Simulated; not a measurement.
```sh
dft run in.yaml --threads 4 --pin off --events-out ev --progress --plain --max-ram 9574MiB
```

```yaml
crystal:
  periodic: [false, false, false]
  atoms:
    - {symbol: Se, position_ang: [0.180386, -0.540426, -1.952225]}
    - {symbol: H, position_ang: [-1.139949, 0.082880, -1.813373]}
    - {symbol: H, position_ang: [0.840004, 0.761169, -1.802686]}
    - {symbol: O, position_ang: [0.672237, -1.253821, 2.420018]}
    - {symbol: C, position_ang: [0.115982, -0.247907, 2.359570]}
    - {symbol: S, position_ang: [-0.636229, 1.116036, 2.293816]}
basis:
  gaussian: {orbitals: "def2-TZVPPD.json"}
correlation: {method: ccsd_t}
```

Geometry: a pair of rigid molecules at a changed separation.

Work out the structure from the coordinates.

The species is CH₂OSSe. As SMILES it reads `O=C=S.[SeH2]`. Judged by distances it falls into 2 fragments: H2Se, COS. It has no ring. Coordination: 1 Se bent; 1 C linear.

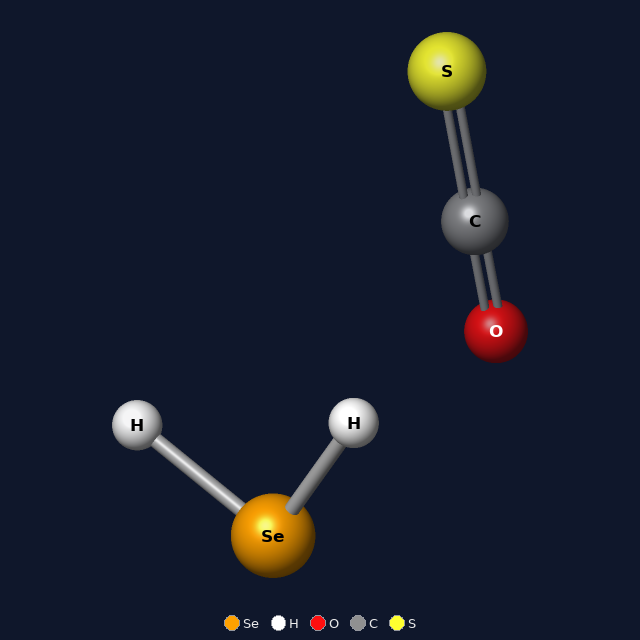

The CCSD(T)/def2-TZVPPD run behind this (6 atoms in its input) took 2.6 min on 4 threads of Arm Neoverse N1. The host was shared, and the program was a development build.
